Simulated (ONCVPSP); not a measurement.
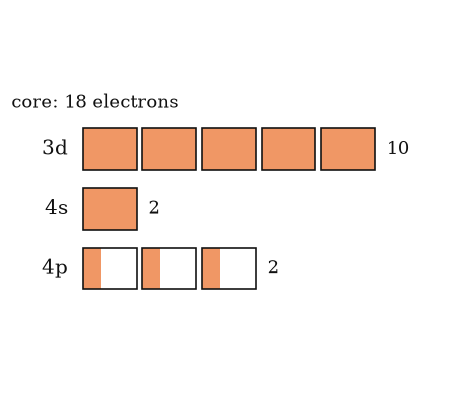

The valence shells of the reference configuration: a box for each of the 2l + 1 orbitals, shaded by the share of the shell that is filled, with the electron count at the right.

# Run report: Ge, pseudopotential generation (part 1 of 2)

- system: germanium (Ge, Z = 32), core [Ar], reference valence 3d10 4s2 4p2, valence charge 14.
- method: ONCV potential, PBE, fully relativistic, made with ONCVPSP 4.0.1

The input:
```
# ATOM AND REFERENCE CONFIGURATION
# atsym  z   nc   nv     iexc    psfile
  Ge 32.00    5    3        4      upf
#
#   n    l    f
    1    0    2.00
    2    0    2.00
    2    1    6.00
    3    0    2.00
    3    1    6.00
    3    2   10.00
    4    0    2.00
    4    1    2.00
#
# PSEUDOPOTENTIAL AND OPTIMIZATION
# lmax
    2
#
#   l,   rc,      ep,       ncon, nbas, qcut
    0    1.90    0.00    4    7    3.20
    1    1.95    0.00    5    9    4.80
    2    1.10    0.00    3    7   12.10
#
# LOCAL POTENTIAL
# lloc, lpopt,  rc(5),   dvloc0
    4    5    0.70    0.00
#
# VANDERBILT-KLEINMAN-BYLANDER PROJECTORs
# l, nproj, debl
    0    2    1.20
    1    2    1.00
    2    2    0.40
#
# MODEL CORE CHARGE
# icmod, fcfact, rcfact
    3    3.00    1.10
#
# LOG DERIVATIVE ANALYSIS
# epsh1, epsh2, depsh
   -3.00    5.00    0.02
#
# OUTPUT GRID
# rlmax, drl
    6.00    0.01
#
# TEST CONFIGURATIONS
# ncnf
    4
# nvcnf
#   n    l    f
    3
    3    2   10.00
    4    0    2.00
    4    1    1.00
#
    3
    3    2   10.00
    4    0    2.00
    4    1    0.00
#
    3
    3    2   10.00
    4    0    1.00
    4    1    0.00
#
    3
    3    2   10.00
    4    0    2.00
    4    1    1.50
#
```

Run as:
```bash
oncvpspr.x < Ge.dat > Ge.out
```

Output (extracts):
```
ONCVPSP  (Optimized Norm-Conservinng Vanderbilt PSeudopotential)
relativistic version 4.0.1

#   n    l    f        energy (Ha)
    1    0    2.00    -4.0269500D+02
    2    0    2.00    -5.0391846D+01
    2    1    6.00    -4.3650050D+01    -4.4821355D+01
    3    0    2.00    -6.1898487D+00
    3    1    6.00    -4.1964749D+00    -4.3536227D+00
    3    2   10.00    -1.0682496D+00    -1.0897421D+00
    4    0    2.00    -4.3103540D-01
    4    1    2.00    -1.4091851D-01    -1.4778072D-01

Reference configufation results
  iterations    24
  all-electron total energy (Ha)   -2.09893258D+03

Begin loop to  construct optimized pseudo wave functions
and semi-local pseudopoentials for all angular momenta

   Wellstate for l =  0  n =  5 kap= -1
     eigenvalue =   0.7690
     asymptotic potential =   1.2690
     half-point radius =  3.5013

Calculating optimized projector #   1

 for l=   0

    Fraction of norm inside rc  0.450341
    Optimizing pswf for qcut=   3.20 a_B^-1,  ecut=   5.13 Ha
    Residual kinetic energy error=  7.72D-03 Ha

    Energy error per electron        Cutoff
         Ha          eV             Ha
         0.01000     0.27211        4.76
         0.00100     0.02721       23.42
         0.00010     0.00272       32.37
         0.00001     0.00027       39.15

Calculating optimized projector #   2

 for l=   0

    Fraction of norm inside rc  0.204078
    Optimizing pswf for qcut=   3.20 a_B^-1,  ecut=   5.13 Ha
    Residual kinetic energy error=  1.70D-02 Ha

    Energy error per electron        Cutoff
         Ha          eV             Ha
         0.01000     0.27211        5.62
         0.00100     0.02721       14.41
         0.00010     0.00272       29.62
         0.00001     0.00027       46.69

   Wellstate for l =  1  n =  5 kap= -2
     eigenvalue =   0.8591
     asymptotic potential =   1.3591
     half-point radius =  3.9869

Calculating optimized projector #   1

 for l=   1

    Fraction of norm inside rc  0.227608
    Optimizing pswf for qcut=   4.80 a_B^-1,  ecut=  11.52 Ha
    Residual kinetic energy error=  3.01D-05 Ha

    Energy error per electron        Cutoff
         Ha          eV             Ha
         0.01000     0.27211        1.87
         0.00100     0.02721        7.07
         0.00010     0.00272       10.17
         0.00001     0.00027       16.53

Calculating optimized projector #   2

 for l=   1

    Fraction of norm inside rc  0.222266
    Optimizing pswf for qcut=   4.80 a_B^-1,  ecut=  11.52 Ha
    Residual kinetic energy error=  5.89D-04 Ha

    Energy error per electron        Cutoff
         Ha          eV             Ha
         0.01000     0.27211        3.34
         0.00100     0.02721        9.11
         0.00010     0.00272       71.94
         0.00001     0.00027       87.28

   Wellstate for l =  1  n =  5 kap=  1
     eigenvalue =   0.8522

Calculating optimized projector #   1

 for l=   1

    Fraction of norm inside rc  0.241808
    Optimizing pswf for qcut=   4.80 a_B^-1,  ecut=  11.52 Ha
    Residual kinetic energy error=  4.61D-05 Ha

    Energy error per electron        Cutoff
         Ha          eV             Ha
         0.01000     0.27211        1.96
         0.00100     0.02721        7.34
         0.00010     0.00272       10.59
         0.00001     0.00027       20.19

Calculating optimized projector #   2

 for l=   1

    Fraction of norm inside rc  0.224017
    Optimizing pswf for qcut=   4.80 a_B^-1,  ecut=  11.52 Ha
    Residual kinetic energy error=  4.32D-04 Ha

    Energy error per electron        Cutoff
         Ha          eV             Ha
         0.01000     0.27211        3.37
         0.00100     0.02721        9.04
         0.00010     0.00272       64.39
         0.00001     0.00027       86.09

WARNING wellstate: negative energy specified for n= 4 l=  2
WARNING scattering state with energy  0.25000000
WARNING will be used for the first projector

   Wellstate for l =  2  n =  4 kap= -3
     eigenvalue =   0.2500
     asymptotic potential =   0.7500
     half-point radius =  6.2631

Calculating optimized projector #   1

 for l=   2

    Fraction of norm inside rc  0.845517
    Optimizing pswf for qcut=  12.10 a_B^-1,  ecut=  73.23 Ha
    Residual kinetic energy error=  2.17D-04 Ha

    Energy error per electron        Cutoff
         Ha          eV             Ha
         0.01000     0.27211       58.76
         0.00100     0.02721       67.29
         0.00010     0.00272      117.79

Calculating optimized projector #   2

 for l=   2

    Fraction of norm inside rc  0.018174
    Optimizing pswf for qcut=  12.10 a_B^-1,  ecut=  73.23 Ha
    Residual kinetic energy error=  1.89D-05 Ha

    Energy error per electron        Cutoff
         Ha          eV             Ha
         0.01000     0.27211       44.10
         0.00100     0.02721       57.34
         0.00010     0.00272       67.09
         0.00001     0.00027       77.55

   Wellstate for l =  2  n =  4 kap=  2
     eigenvalue =  -0.6897

Calculating optimized projector #   1

 for l=   2

    Fraction of norm inside rc  0.849041
    Optimizing pswf for qcut=  12.10 a_B^-1,  ecut=  73.23 Ha
    Residual kinetic energy error=  2.22D-04 Ha

    Energy error per electron        Cutoff
         Ha          eV             Ha
         0.01000     0.27211       58.85
         0.00100     0.02721       67.37
         0.00010     0.00272      119.17

Calculating optimized projector #   2

 for l=   2

    Fraction of norm inside rc  0.017799
    Optimizing pswf for qcut=  12.10 a_B^-1,  ecut=  73.23 Ha
    Residual kinetic energy error=  1.93D-05 Ha

    Energy error per electron        Cutoff
         Ha          eV             Ha
         0.01000     0.27211       44.15
         0.00100     0.02721       57.40
         0.00010     0.00272       67.15
         0.00001     0.00027       77.68

Construct Vanderbilt / Kleinmman-Bylander projectors

B matrix Hermiticity error, ll=  0  kap= -1
   1   2    8.0158D-05

  Orthonormal projector coefficients  1.3733E+01  1.2933E+00

B matrix Hermiticity error, ll=  1  kap= -2
   1   2    4.4156D-05

  Orthonormal projector coefficients  8.1078E+00  1.3516E+00

B matrix Hermiticity error, ll=  1  kap=  1
   1   2    4.5317D-05

  Orthonormal projector coefficients  7.9738E+00  1.1320E+00

B matrix Hermiticity error, ll=  2  kap= -3
   1   2    1.0160D-04

  Orthonormal projector coefficients -8.8594E+00 -4.7454E+00

B matrix Hermiticity error, ll=  2  kap=  2
   1   2    1.0301D-04

  Orthonormal projector coefficients -8.9151E+00 -4.7723E+00

 Orthonormal scalar projector coefficients, l =  1
  8.0551E+00  1.2799E+00  6.2480E-03  2.2280E-04

 Orthonormal spin-orbit projector coefficients, l =  1
  4.6401E-01 -2.4935E-01  3.5154E-02 -1.4114E-02

 Orthonormal scalar projector coefficients, l =  2
 -8.8817E+00 -4.7561E+00 -1.1167E-05 -3.6637E-06

 Orthonormal spin-orbit projector coefficients, l =  2
  2.4058E-02  1.2483E-02 -2.4785E-03 -1.0320E-03

Model core correction analysis
  based on d2Exc/dn_idn_j

d2excae - all-electron derivatives

   -2.799783D-02   -4.854108D-03   -2.185079D-03
   -4.853878D-03   -2.609130D-02   -1.975612D-02
   -2.185015D-03   -1.975584D-02   -2.085291D-02

d2excps - pseudofunction derivatives with no core correction

   -5.106836D-02   -6.737094D-03   -2.574916D-03
   -6.736464D-03   -3.247771D-02   -2.485993D-02
   -2.574728D-03   -2.485902D-02   -2.644693D-02

rms 2nd derivative error    8.588194E-03

rmatch, rhocmatch    0.5211   55.9261

Teter function model core charge with specified parameters

d2excps - pseudofunction derivatives with core correction

   -4.785488D-02   -6.671343D-03   -2.573137D-03
   -6.670716D-03   -3.247568D-02   -2.485979D-02
   -2.572951D-03   -2.485888D-02   -2.644689D-02

rms 2nd derivative error    7.640157E-03

Pseudoatom total energy  -89.259689

Diagnostic tests using Vanderbilt-Kleinman-Bylander pseudopotentials
  relativistic with J = L +/- 1/2 projectors

   l  kap   rcore       rmatch      e in        delta e    norm test   slope test

   0  -1   1.9083862   1.9663290  -0.4310354  -0.0000021   1.0000360   1.0000511
   0  -1   1.9083862   1.9663290   0.7689646   0.0000005   1.0001500   1.0001500

   1  -2   1.9546014   2.0139473  -0.1409185  -0.0000010   1.0000090   0.9999969
   1   1   1.9546014   2.0139473  -0.1477807   0.0000026   1.0000165   1.0000291
   1  -2   1.9546014   2.0139473   0.8590815   0.0000049   1.0000325   1.0000325
   1   1   1.9546014   2.0139473   0.8492688   0.0000077   0.9999328   0.9999328

   2  -3   1.1006571   1.1340755  -1.0682496  -0.0002084   1.0001191   1.0000723
   2   2   1.1006571   1.1340755  -1.0897421  -0.0001856   1.0001378   1.0000284
   2  -3   1.1006571   1.1340755   0.2500000   0.0000184   1.0003413   1.0003413
   2   2   1.1006571   1.1340755   0.2492867   0.0000218   1.0003445   1.0003445

Diagnostic tests using Vanderbilt-Kleinman-Bylander pseudopotentials
  relativistic with scalar and spin-orbit non-local projectors

   l  kap   rcore       rmatch      e in        delta e    norm test   slope test

   0  -1   1.9083862   1.9663290  -0.4310354  -0.0000021   1.0000360   1.0000511
   0  -1   1.9083862   1.9663290   0.7689646   0.0000005   1.0001500   1.0001500

   1  -2   1.9546014   2.0139473  -0.1409185  -0.0002237   0.9994918   1.0058712
   1   1   1.9546014   2.0139473  -0.1477807  -0.0002377   0.9995131   1.0076370
   1  -2   1.9546014   2.0139473   0.8590815  -0.0012832   1.0003856   1.0003856
   1   1   1.9546014   2.0139473   0.8492688  -0.0013164   1.0004510   1.0004510

   2  -3   1.1006571   1.1340755  -1.0682496  -0.0002067   1.0001188   1.0000729
   2   2   1.1006571   1.1340755  -1.0897421  -0.0001838   1.0001375   1.0000290
   2  -3   1.1006571   1.1340755   0.2500000   0.0000205   1.0003414   1.0003414
   2   2   1.1006571   1.1340755   0.2492867   0.0000240   1.0003445   1.0003445

Ghost test for J = L + 1/2

 Testing for bound ghosts
   n   l    E NL Schr. Eq   E Basis Diag.   E Cutoff

       0                       -7.864108     51.35  WARNING - GHOST(-)
   1   0       -0.431038       -0.428664     51.35

   2   1       -0.140919       -0.124408    102.90

   3   2       -1.068458       -1.067107    213.56

 Testing for highly-localized positive-energy ghosts
       l    <radius>/rc     E Basis Diag.   E Cutoff

       1        0.253664        0.474100    102.90  WARNING - GHOST(+)

Ghost test for J = L - 1/2

 Testing for bound ghosts
   n   l    E NL Schr. Eq   E Basis Diag.   E Cutoff

       0                       -7.864108     51.35  WARNING - GHOST(-)
   1   0       -0.431038       -0.428664     51.35

   2   1       -0.147778       -0.132597    102.90

   3   2       -1.089928       -1.088647    213.56

 Testing for highly-localized positive-energy ghosts
       l    <radius>/rc     E Basis Diag.   E Cutoff

       1        0.240786        0.676187    102.90  WARNING - GHOST(+)

Test configuration 0

   n   l kap    f        eae           eps        diff
   1   0  -1  2.0000 -402.69500252
   2   0  -1  2.0000  -50.39184599
   2   1  -2  4.0000  -43.65005038
   2   1   1  2.0000  -44.82135545
   3   0  -1  2.0000   -6.18984873
   3   1  -2  4.0000   -4.19647487
   3   1   1  2.0000   -4.35362269
   3   2  -3  6.0000   -1.06824963   -1.06845804   -2.08E-04
   3   2   2  4.0000   -1.08974208   -1.08992764   -1.86E-04
   4   0  -1  2.0000   -0.43103540   -0.43103753   -2.12E-06
   4   1  -2  1.3333   -0.14091851   -0.14091946   -9.54E-07
   4   1   1  0.6667   -0.14778072   -0.14777814    2.58E-06

    Total energies and differences
      AE_ref= -2.09893258E+03  AE_tst= -2.09893258E+03  dif=  0.00E+00
      PS_ref= -8.92596888E+01  PS_tst= -8.92596888E+01  dif= -8.53E-14
      PSP excitation error=  8.53E-14

Test configuration 1

   n   l kap    f        eae           eps        diff
   1   0  -1  2.0000 -403.02989821
   2   0  -1  2.0000  -50.72401824
   2   1  -2  4.0000  -43.98255626
   2   1   1  2.0000  -45.15390566
   3   0  -1  2.0000   -6.52154486
   3   1  -2  4.0000   -4.52820192
   3   1   1  2.0000   -4.68534547
   3   2  -3  6.0000   -1.39927099   -1.39750175    1.77E-03
   3   2   2  4.0000   -1.42079367   -1.41898672    1.81E-03
   4   0  -1  2.0000   -0.72969703   -0.72960348    9.36E-05
   4   1  -2  0.6667   -0.41020880   -0.41021547   -6.67E-06
   4   1   1  0.3333   -0.41916275   -0.41915909    3.66E-06

    Total energies and differences
      AE_ref= -2.09893258E+03  AE_tst= -2.09865893E+03  dif=  2.74E-01
      PS_ref= -8.92596888E+01  PS_tst= -8.89860314E+01  dif=  2.74E-01
      PSP excitation error= -5.80E-06

Test configuration 2

   n   l kap    f        eae           eps        diff
   1   0  -1  2.0000 -403.43890911
   2   0  -1  2.0000  -51.12672019
   2   1  -2  4.0000  -44.38598360
   2   1   1  2.0000  -45.55743236
   3   0  -1  2.0000   -6.92308166
   3   1  -2  4.0000   -4.92969802
   3   1   1  2.0000   -5.08685482
   3   2  -3  6.0000   -1.79891285   -1.79328774    5.63E-03
   3   2   2  4.0000   -1.82050702   -1.81481658    5.69E-03
   4   0  -1  2.0000   -1.07478397   -1.07419470    5.89E-04
   4   1  -2  0.0000   -0.72415412   -0.72415412    0.00E+00
   4   1   1  0.0000   -0.73539705   -0.73539705    0.00E+00
```

(Continued in part 2.) Outcome of the run: generated, with a ghost state.

Cost: the ONCVPSP run behind this needed 7.1 s of wall time on one thread (processor not recorded).
